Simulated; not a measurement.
# KMgCO3F (built on the sites of a database entry of KCdCO3F): a soft mode frozen in, part 2 of 2

Aim: this structure of KMgCO3F (built on the sites of a database entry of KCdCO3F) is to be tested for unstable modes, and one is followed downhill.

DFT PBEsol, scalar-relativistic, plane waves, norm-conserving pseudopotentials.

So far. Step 4 (The mode frozen in, largest atomic shift 0.32 Å): The run ends at a pressure of -4.11 GPa, with forces up to 2.2 eV/Å. Step 5 (Energy along the mode, all amplitudes (two of the runs …): The lowest of the steps tried is at 0.32 Å, 47.7 meV/atom below the parent; the bottom of the well need not coincide with a step.

The structure was built from a prototype and need not be the compound's stable phase.

## (6) Relaxation from the frozen mode

Starting from the lowest point found, all atoms and the cell are let go, so that strain and other modes of the same symmetry can join in.

The input, input.yaml:

```yaml
crystal:
  lattice:
    - [-2.4924166452, -4.3169978922, 0.0]
    - [-4.9848381654, -2.8145e-06, 0.0]
    - [0.0, 0.0, -8.0527968267]
  atoms:
    - { symbol: K, position: [0.0, 0.0, 0.0] }
    - { symbol: K, position: [0.0, 0.0, 0.5] }
    - { symbol: Mg, position: [0.6666666667, 0.6666666667, 0.25] }
    - { symbol: Mg, position: [0.6666666667, 0.6666666667, 0.75] }
    - { symbol: C, position: [0.3333333333, 0.3333333333, 0.25] }
    - { symbol: C, position: [0.3333333333, 0.3333333333, 0.75] }
    - { symbol: O, position: [0.6302391954, 0.2490750641, 0.25] }
    - { symbol: O, position: [0.6302391954, 0.1206857405, 0.75] }
    - { symbol: O, position: [0.1206857405, 0.6302391954, 0.25] }
    - { symbol: O, position: [0.2490750641, 0.6302391954, 0.75] }
    - { symbol: O, position: [0.2490750641, 0.1206857405, 0.25] }
    - { symbol: O, position: [0.1206857405, 0.2490750641, 0.75] }
    - { symbol: F, position: [0.6666666667, 0.6666666667, 0.0] }
    - { symbol: F, position: [0.6666666667, 0.6666666667, 0.5] }
kpoints:
  mp_grid: { grid: [6, 6, 4] }
hamiltonian:
  xc: pbesol
  pseudopotentials: { kind: nc }
scf:
  occupations: { method: fixed }
output:
  forces: true
  stress: true
  eigenvalues: true
  write_density: true
  write_potential: true
  elf: true
  volumetric_format: npy
relax:
  adjacent_minimum: "off"
  f_tol: 0.002
  max_steps: 120
  cell: { stress_tol: 0.03 }
```

The run is started by

```bash
dft run input.yaml --threads 8 --pin off --max-ram 14336MiB --backend cpu --events-out ev --progress --plain --runs-dir out
```

Numbers of over 12 decimals in the logs are rounded to 6 here.

Output:

```text
[...]
Crystal: 14 atoms, lattice volume = 173.292 Å³
Basis set: ecut = 1142.878222 eV, 15267 PW (Γ), exchange–correlation on 120×120×180 points (8 copies of the dense FFT grid, shifted against one another)
Bands: 62, of which v1, the nominal top of the filled ones, is band 48 counted from 1 (47 counted from 0)
Symmetry: 12 space group operations
[...]
k-points: 21 of 144 (time reversal used)
[...]
SCF iter   1: F=—  HF=-9238.459220 eV  |F-HF|=—  |Δ(HF+E_count)|=         —  Δρ=1.38e-1  dr2=2.92e1  ethr=3.10e-3  ⟨swp⟩=7.4  Hψ=5628  notcnv=0  defer=244
[...]
SCF iter  10: F=-9228.492601 eV  HF=-9228.492601 eV  |F-HF|=1.44e-9  |Δ(HF+E_count)|=   3.01e-7  Δρ=2.81e-6  dr2=1.01e-8  ethr=1.04e-10  ⟨swp⟩=28.2  Hψ=16578  notcnv=0
SCF 1 converged in 10 iterations: F = -9228.492601 eV  dr2 = 1.01e-8
relax step   1: F+E_penalty+E_count = -9228.49260067 eV  Δ(F+E_penalty+E_count) = +0.000e0 eV  max|allowed force component| = 2.236e0 eV/Å  Δτ_max = 0.0000 Å  P = -4.106 GPa  Ω = 173.292 Å³  (10 SCF iters, dr2 threshold 1.00e-7 eV, accepted)
Crystal: 14 atoms, lattice volume = 179.697 Å³
Basis set: ecut = 1142.878222 eV, 15669 PW (Γ), exchange–correlation on 120×120×180 points (8 copies of the dense FFT grid, shifted against one another)
[...]
iter 1 solved again at ethr=2.03e-4 eV; its pass at ethr=3.10e-3 eV (dr2=1.94e-1 eV) is discarded
[...]
SCF iter   7: F=-9228.965676 eV  HF=-9228.965676 eV  |F-HF|=4.99e-7  |Δ(HF+E_count)|=   5.63e-7  Δρ=2.65e-5  dr2=7.60e-7  ethr=1.46e-9  ⟨swp⟩=26.8  Hψ=16592  notcnv=0
SCF 2 converged in 7 iterations: F = -9228.965676 eV  dr2 = 7.60e-7
relax step   2: F+E_penalty+E_count = -9228.96567554 eV  Δ(F+E_penalty+E_count) = -4.731e-1 eV  max|allowed force component| = 7.999e-1 eV/Å  Δτ_max = 0.1002 Å  P = -3.010 GPa  Ω = 179.697 Å³  energy of the carried Pulay correction = -1.797e-3 eV  (7 SCF iters, dr2 threshold 1.40e-6 eV, accepted)
Crystal: 14 atoms, lattice volume = 173.856 Å³
Basis set: ecut = 1142.878222 eV, 15243 PW (Γ), exchange–correlation on 120×120×180 points (8 copies of the dense FFT grid, shifted against one another)
[...]
SCF iter   7: F=-9229.180947 eV  HF=-9229.180946 eV  |F-HF|=1.23e-6  |Δ(HF+E_count)|=   3.09e-6  Δρ=3.53e-5  dr2=1.28e-6  ethr=1.46e-9  ⟨swp⟩=27.8  Hψ=18560  notcnv=0
SCF 3 converged in 7 iterations: F = -9229.180947 eV  dr2 = 1.28e-6
relax step   3: F+E_penalty+E_count = -9229.18094738 eV  Δ(F+E_penalty+E_count) = -2.153e-1 eV  max|allowed force component| = 6.225e-1 eV/Å  Δτ_max = 0.1490 Å  P = +1.766 GPa  Ω = 173.856 Å³  energy of the carried Pulay correction = -1.608e-4 eV  (7 SCF iters, dr2 threshold 1.40e-6 eV, accepted)
[... from here on, the SCF cycles and remarks between the steps are left out ...]
relax step   4: F+E_penalty+E_count = -9229.25786776 eV  Δ(F+E_penalty+E_count) = -7.692e-2 eV  max|allowed force component| = 1.342e-1 eV/Å  Δτ_max = 0.0262 Å  P = -0.385 GPa  Ω = 179.923 Å³  energy of the carried Pulay correction = -1.860e-3 eV  (7 SCF iters, dr2 threshold 1.40e-6 eV, accepted)
relax step   5: F+E_penalty+E_count = -9229.26673293 eV  Δ(F+E_penalty+E_count) = -8.865e-3 eV  max|allowed force component| = 8.473e-3 eV/Å  Δτ_max = 0.0277 Å  P = -0.026 GPa  Ω = 180.700 Å³  energy of the carried Pulay correction = -2.073e-3 eV  (6 SCF iters, dr2 threshold 1.13e-6 eV, accepted)
relax step   6: F+E_penalty+E_count = -9229.26712253 eV  Δ(F+E_penalty+E_count) = -3.896e-4 eV  max|allowed force component| = 4.197e-3 eV/Å  Δτ_max = 0.0048 Å  P = -0.040 GPa  Ω = 180.905 Å³  energy of the carried Pulay correction = -2.129e-3 eV  (5 SCF iters, dr2 threshold 1.27e-7 eV, accepted)
relax step   7: F+E_penalty+E_count = -9229.26737860 eV  Δ(F+E_penalty+E_count) = -2.561e-4 eV  max|allowed force component| = 6.831e-3 eV/Å  Δτ_max = 0.0013 Å  P = +0.016 GPa  Ω = 180.755 Å³  energy of the carried Pulay correction = -2.088e-3 eV  (5 SCF iters, dr2 threshold 7.95e-8 eV, accepted)
relax step   8: F+E_penalty+E_count = -9229.26737870 eV  Δ(F+E_penalty+E_count) = -9.393e-8 eV  max|allowed force component| = 8.619e-4 eV/Å  Δτ_max = 0.0001 Å  P = -0.002 GPa  Ω = 180.763 Å³  energy of the carried Pulay correction = -2.090e-3 eV  (4 SCF iters, dr2 threshold 2.92e-9 eV, accepted)
relax step   9: F+E_penalty+E_count = -9229.27191236 eV  Δ(F+E_penalty+E_count) = -4.534e-3 eV  max|allowed force component| = 3.358e-4 eV/Å  Δτ_max = 0.0000 Å  P = +0.073 GPa  Ω = 180.763 Å³  stress off target by 9.99e-2 GPa  SCF on the basis re-selected at this cell (its energy is not comparable with the rows above)  (5 SCF iters)
relax step  10: F+E_penalty+E_count = -9229.27194765 eV  Δ(F+E_penalty+E_count) = -3.529e-5 eV  max|allowed force component| = 1.943e-3 eV/Å  Δτ_max = 0.0021 Å  P = +0.010 GPa  Ω = 180.980 Å³  energy of the carried Pulay correction = -6.243e-5 eV  (5 SCF iters, dr2 threshold 2.49e-8 eV, accepted)
[...]
SCF iter   1: F=—  HF=-9229.272472 eV  |F-HF|=—  |Δ(HF+E_count)|=         —  Δρ=5.78e-6  dr2=3.10e-8  ethr=6.01e-7  ⟨swp⟩=5.1  Hψ=9465  notcnv=0  defer=251
eigensolver tolerance schedule: the retry pair's looser diagonalisation over-reported the residual by 18625.25 of it (diagonalisation noise at an unbounded share of the residual, at the tolerance the schedule requests for it); recorded, not acted on — ethr = c·dr2/N_el stays at c = 1.0e-1
[...]
SCF iter   2: F=—  HF=-9229.272004 eV  |F-HF|=—  |Δ(HF+E_count)|=   4.68e-4  Δρ=3.55e-6  dr2=1.31e-8  ethr=3.23e-11  ⟨swp⟩=5.0  Hψ=4072  notcnv=0  defer=251
[...]
SCF iter   7: F=-9229.272004 eV  HF=-9229.272004 eV  |F-HF|=3.64e-12  |Δ(HF+E_count)|=  1.09e-11  Δρ=7.33e-8  dr2=2.63e-12  ethr=1.00e-12  ⟨swp⟩=23.9  Hψ=12848  notcnv=0
SCF 11 converged in 7 iterations: F = -9229.272004 eV  dr2 = 2.63e-12
relax step  11: F+E_penalty+E_count = -9229.27200447 eV  Δ(F+E_penalty+E_count) = -5.683e-5 eV  max|allowed force component| = 1.984e-3 eV/Å  Δτ_max = 0.0000 Å  P = +0.010 GPa  Ω = 180.980 Å³  stress off target by 1.06e-2 GPa  SCF on the basis re-selected at this cell (its energy is not comparable with the rows above)  (7 SCF iters)
[...]
SCF converged after 7 iterations
Free energy (F): -9229.272004 eV
[...]
Internal energy: -9229.272004 eV  (E = F + TS)
E sigma→0 (E₀):  -9229.272004 eV
Fermi energy:    3.547448 eV
[...]
--- Forces (eV/Å), atoms counted from 1 ---
  atom   1  K     -0.00000000     0.00000000     0.00000000
  atom   2  K     -0.00000000     0.00000000     0.00000000
  atom   3  Mg    -0.00000000     0.00000000     0.00000000
  atom   4  Mg    -0.00000000     0.00000000     0.00000000
  atom   5  C      0.00000000     0.00000000     0.00000000
  atom   6  C     -0.00000000    -0.00000000     0.00000000
  atom   7  O      0.00094360     0.00174615    -0.00000000
  atom   8  O     -0.00094360     0.00174615    -0.00000000
  atom   9  O      0.00104041    -0.00169025    -0.00000000
  atom  10  O      0.00198401    -0.00005590    -0.00000000
  atom  11  O     -0.00198401    -0.00005590     0.00000000
  atom  12  O     -0.00104041    -0.00169026     0.00000000
  atom  13  F     -0.00000000     0.00000000     0.00000000
  atom  14  F     -0.00000000     0.00000000     0.00000000
  max |Σ_I F_I| component: 2.20e-16 eV/Å
--- Stress (GPa, compression-positive) ---
        0.010564      -0.000000      -0.000000
       -0.000000       0.010564      -0.000000
       -0.000000      -0.000000       0.008657
  P = ⅓ Tr σ = 0.0099 GPa (0.099 kbar)
--- Band table (eV; the first three rows and the last of 21) ---
  k-point 0: bands = [... 44 lower, 2.5554, 2.5554, 2.9239, 3.3141, 8.6163, 9.1989, 9.8413, 11.5102, ... 10 higher]
  k-point 1: bands = [... 44 lower, 2.5401, 2.5401, 2.9873, 3.2622, 8.8460, 9.2425, 9.7826, 10.7042, ... 10 higher]
  k-point 2: bands = [... 44 lower, 2.4911, 2.4911, 3.1303, 3.1303, 9.2527, 9.2527, 9.8926, 9.8926, ... 10 higher]
  k-point 20: bands = [... 44 lower, 2.4989, 2.4989, 3.4878, 3.4878, 9.5795, 9.5795, 11.2884, 11.2884, ... 10 higher]
--- Relaxed structure (9 steps of the walk, 9 accepted, 2 SCFs on fresh bases) ---
  F+E_penalty+E_count = -9229.27200447 eV   max|allowed force component| = 1.984e-3 eV/Å   (the final SCF, on the basis selected at the relaxed cell)
  cell:  # Å, volume = 180.9795 Å³
    - [-2.559994, -4.434046, 7.869442285688782e-19]
    - [-5.119994, -2.890852824621554e-6, 1.5738899963253871e-18]
    - [2.5425532279093666e-18, 0, -7.971867]
  atoms:
    - { symbol: K, position: [-6.15469284595813e-18, -3.8218297470075945e-18, 0] }
    - { symbol: K, position: [-6.154692845958126e-18, -3.8218297470075976e-18, 0.5] }
    - { symbol: Mg, position: [0.666667, 0.666667, 0.25] }
    - { symbol: Mg, position: [0.666667, 0.666667, 0.75] }
    - { symbol: C, position: [0.333333, 0.333333, 0.25] }
    - { symbol: C, position: [0.333333, 0.333333, 0.75] }
    - { symbol: O, position: [0.595109, 0.311874, 0.25] }
    - { symbol: O, position: [0.595109, 0.093017, 0.75] }
    - { symbol: O, position: [0.093017, 0.595109, 0.25] }
    - { symbol: O, position: [0.311874, 0.595109, 0.75] }
    - { symbol: O, position: [0.311874, 0.093017, 0.25] }
    - { symbol: O, position: [0.093017, 0.311874, 0.75] }
    - { symbol: F, position: [0.666667, 0.666667, 0] }
    - { symbol: F, position: [0.666667, 0.666667, 0.5] }
```

Elapsed: 2.3 min, on 8 threads of Arm Neoverse V2, shared host; peak memory 2.5 GiB; 18 min of CPU time.

Relaxation path:

```csv
step,energy less that of the first step (eV),largest force component (eV/Å),pressure (GPa),volume (Å³)
1,0.0000,2.2363,-4.11,173.29
2,-0.4731,0.7999,-3.01,179.70
3,-0.6883,0.6225,1.77,173.86
4,-0.7653,0.1342,-0.38,179.92
5,-0.7741,0.0085,-0.03,180.70
6,-0.7745,0.0042,-0.04,180.91
7,-0.7748,0.0068,0.02,180.76
8,-0.7748,0.0009,0.00,180.76
9*,-0.7793,0.0003,0.07,180.76
10,-0.7793,0.0019,0.01,180.98
11*,-0.7794,0.0020,0.01,180.98
```

Relaxation steps marked * repeat the geometry before them on a plane-wave basis chosen anew for their cell, so energy and pressure can jump there.

The run keeps the 12 symmetry operations that it works with, so distortions that break them were not tested.

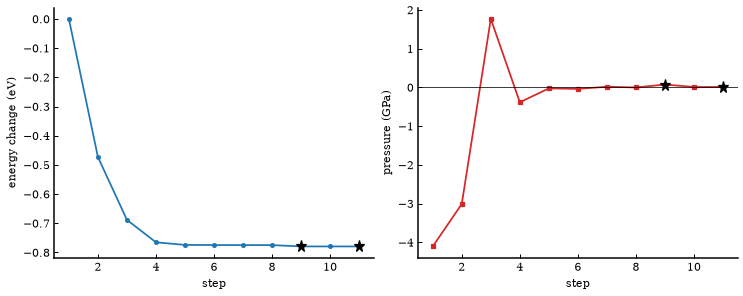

Energy and pressure along the relaxation. Stars mark steps on a basis chosen anew.

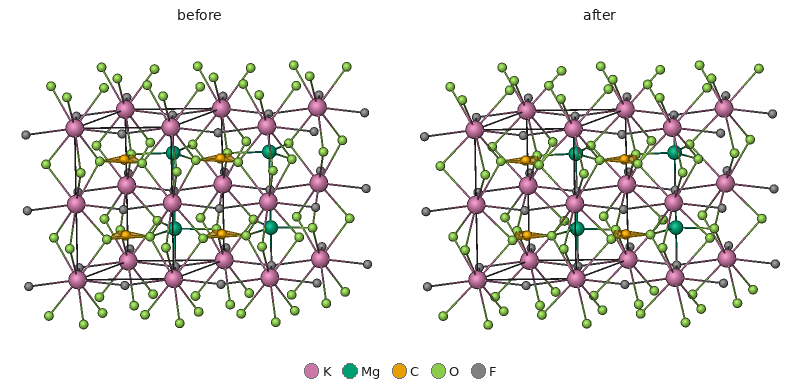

The structure before and after the relaxation, drawn at the same scale.

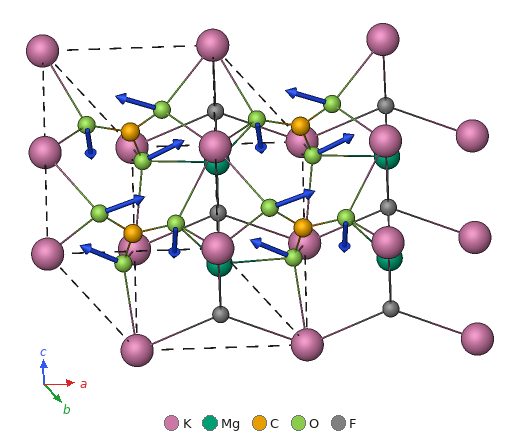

Displacements in the relaxation, exaggerated, measured against the changing cell; the longest in the cell stands for 0.28 Å. 2×1×1 cells are drawn. Some periodic images of atoms are drawn too.

```csv
"conventional cell, symmetrised",before,after,change
a (Å),4.985,5.120,+2.7 %
b (Å),4.985,5.120,+2.7 %
c (Å),8.053,7.972,-1.0 %
volume (Å³/atom),12.38,12.93,+4.4 %
```

The atoms that moved most (Å, as changes of fractional coordinates times the final cell):

```csv
atom,dx,dy,dz,length
O12,-0.251,0.123,0.000,0.279
O8,0.232,0.156,0.000,0.279
O10,0.019,-0.278,0.000,0.279
O11,-0.019,-0.278,0.000,0.279
O7,-0.232,0.156,0.000,0.279
O9,0.251,0.123,0.000,0.279
```

Final coordinates:

```xyz
14
Lattice="-2.5600 -4.4340 0.0000 -5.1200 0.0000 0.0000 0.0000 0.0000 -7.9719" Properties=species:S:1:pos:R:3 pbc="T T T"
K     0.0000    0.0000    0.0000
K     0.0000    0.0000   -3.9859
Mg   -5.1200   -2.9560   -1.9930
Mg   -5.1200   -2.9560   -5.9789
C    -2.5600   -1.4780   -1.9930
C    -2.5600   -1.4780   -5.9789
O    -3.1203   -2.6387   -1.9930
O    -1.9997   -2.6387   -5.9789
O    -3.2851   -0.4124   -1.9930
O    -3.8453   -1.3829   -5.9789
O    -1.2746   -1.3829   -1.9930
O    -1.8349   -0.4124   -5.9789
F    -5.1200   -2.9560    0.0000
F    -5.1200   -2.9560   -3.9859
```

This step gave:

| Property | Result |
| --- | --- |
| pressure | 0.009929 GPa |
| gap on the k-mesh | 5.069 eV |
| volume per atom | 12.93 Å³ |

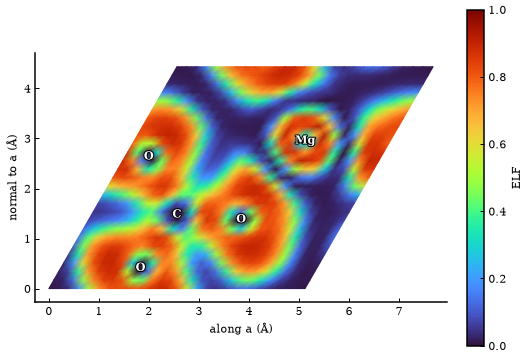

ELF in the ab plane at fractional z = 0.250, with atoms of Mg and C and O within 0.2 Å of it. It is the smooth field of the valence electrons, not physical close to the nuclei.

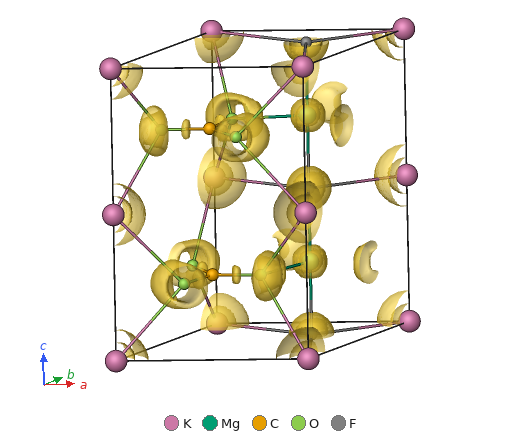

Surface of ELF = 0.84.

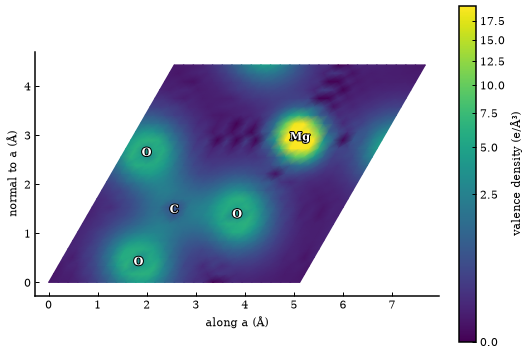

Valence density in the ab plane at fractional z = 0.250, with atoms of Mg and C and O within 0.2 Å of it. It is the smooth field of the valence electrons, not physical close to the nuclei. The colour scale is stretched toward low values.

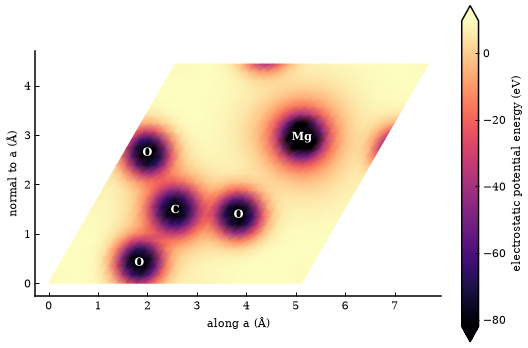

Electrostatic potential energy in the ab plane at fractional z = 0.250, with atoms of Mg and C and O within 0.2 Å of it. With pseudopotentials it is smooth inside the atoms' cores, unlike the true potential.

The distorted start has space group P-6c2; the relaxation ends in P-6c2.

## (7) What came out

| Item | Value |
| --- | --- |
| unstable mode of the parent | q = (0, 0, -0.5), 268i cm⁻¹ |
| depth at the lowest point sampled | 47.7 meV/atom |
| largest atomic shift at that point | 0.32 Å |
| space group reached (within 0.01 Å) | P-6c2 |
| energy gained over the parent (first relaxation, on the mesh of the frozen mode) | 103 meV/atom |
| volume per atom, phase reached | 12.9 Å³ |
| gap on the k-mesh, phase reached | 5.07 eV |

Along this mode the structure falls into P-6c2, 103 meV/atom below the parent. At the parent's cell the well is 47.69 meV/atom deep on the steps tried, with its lowest point at a shift of 0.32 Å. Relaxing atoms and cell changes the gain by +55.67 meV/atom against the lowest step (energies at zero smearing). The modes of the phase reached were not computed on this path. Of the 2 patterns followed to their end from this parent, this one reaches the lowest energy. Another end point lies within 1 meV/atom; how such a difference moves with mesh and cutoff was not tested. Each path keeps the symmetry of its pattern, so a lower phase may lie along a pattern not tried. The q mesh is too sparse to interpolate, so only the solved wavevectors are given. The program warns that the interpolation holds no quadrupole term, so branches close to Γ can be off in this crystal. The starting cell was built on a prototype and not taken from a measurement, so the phase need not exist.

[Logs are printed without paths, hosts, clocks, repeated set-up lines and the standing remarks that a program may print on its own settings, such as how far it seeks lower states.]

[Hosts, paths, dates, database ids (printed as entryN), source tags and the programs' standing remarks are cut or masked in the printed files.]
